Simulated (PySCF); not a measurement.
# CH₈Ge₂O₂P (doublet): what the fields show

```xyz
14

C     1.8945   -0.6756   -0.8179
O     1.8686    0.3753    0.1005
Ge    0.7174    0.8768    1.3962
P     0.0668    3.1088    0.3237
O    -0.8121   -0.0057    0.9394
Ge   -1.7597   -1.3230    0.3571
H     2.6265   -1.4292   -0.5138
H     2.1828   -0.2782   -1.7953
H     0.9101   -1.1550   -0.9108
H    -1.1311    3.0706    1.0394
H    -0.5029    2.4157   -0.7439
H    -1.0620   -2.6202    0.6596
H    -3.0754   -1.2180    1.0727
H    -1.9240   -1.1427   -1.1293
```

Geometry: GFN2-xTB.

Level of theory: PySCF 2.14.0, density-fitted response routines, UKS B3LYP, def2-TZVP-core on Ge, pcH-1 on C H O P, non-relativistic, mean-field spin-orbit, GIAO.

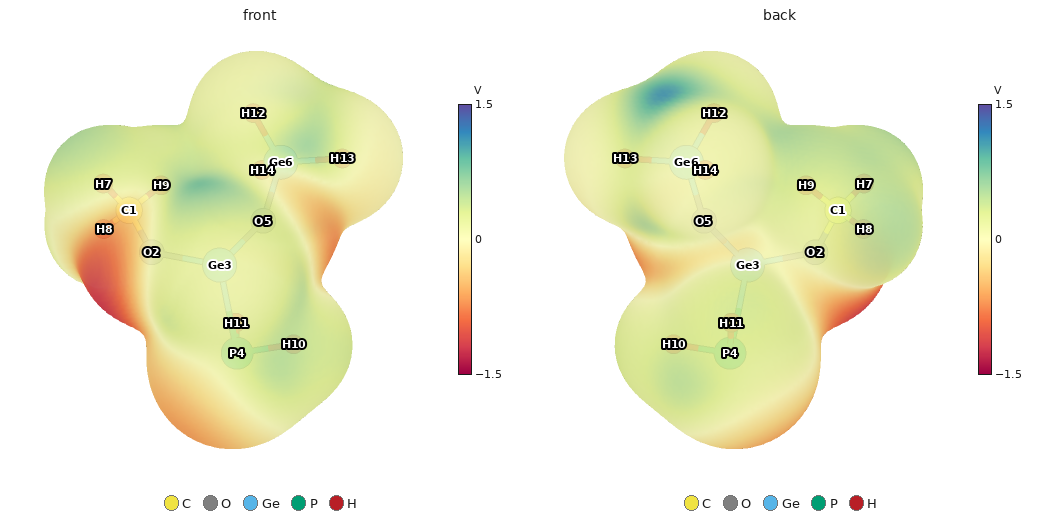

Figure 1. The molecular electrostatic potential painted on the density surface at 0.001 e/bohr³, seen from the front and from behind; the colour scale runs from red (negative) to blue (positive).

Which sites attract a positive test charge, and which a negative one?

Answer. A positive charge is drawn to the negative regions and a negative charge to the positive ones. The most negative region (about −1.2 V, or −28 kcal/mol for a unit charge) lies over O2, the most positive (about +1.0 V, or +23 kcal/mol for a unit charge) over Ge6. O2 is the likeliest acceptor of a hydrogen bond.

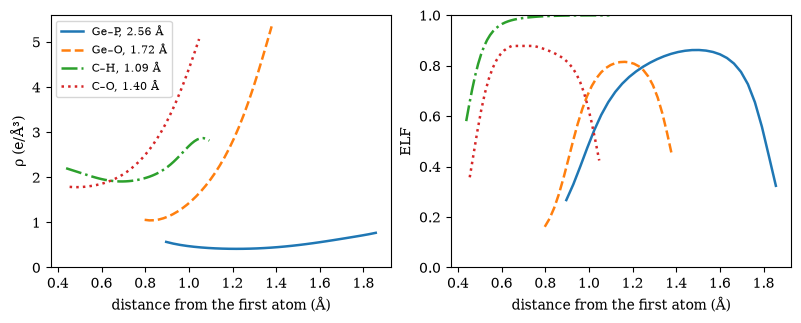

Figure 2. Electron density and ELF along straight lines between neighbouring atoms. The curves leave out the atomic cores.

What can be read from the curves?

Answer. Ge–P (2.56 Å): ρ is about 0.42 e/Å³ halfway; the ELF peaks at about 0.85 in the valence shell of P, 1.1 Å from its nucleus, and is about 0.80 at the midpoint.
Ge–O (1.72 Å): ρ at the midpoint is about 1.1 e/Å³; the ELF peaks at about 0.80 in the valence shell of O, 0.6 Å from its nucleus, and is about 0.30 at the midpoint.
C–H (1.09 Å): ρ is about 2 e/Å³ halfway; the ELF climbs to about 1 towards the hydrogen, as it does in any bond to H: an ordinary covalent bond to hydrogen.
C–O (1.40 Å): the density is about 2.1 e/Å³ at the midpoint, with its minimum of 1.8 e/Å³ about 0.5 Å from C; the ELF peaks at about 0.90 between the atoms, as expected for a shared but strongly polarised pair.

Run time: the PySCF run behind this (14 atoms in its input) took 6.4 min of wall time on one thread of Arm Neoverse V2, with a peak memory of 1.5 GiB. The host was shared with other jobs.
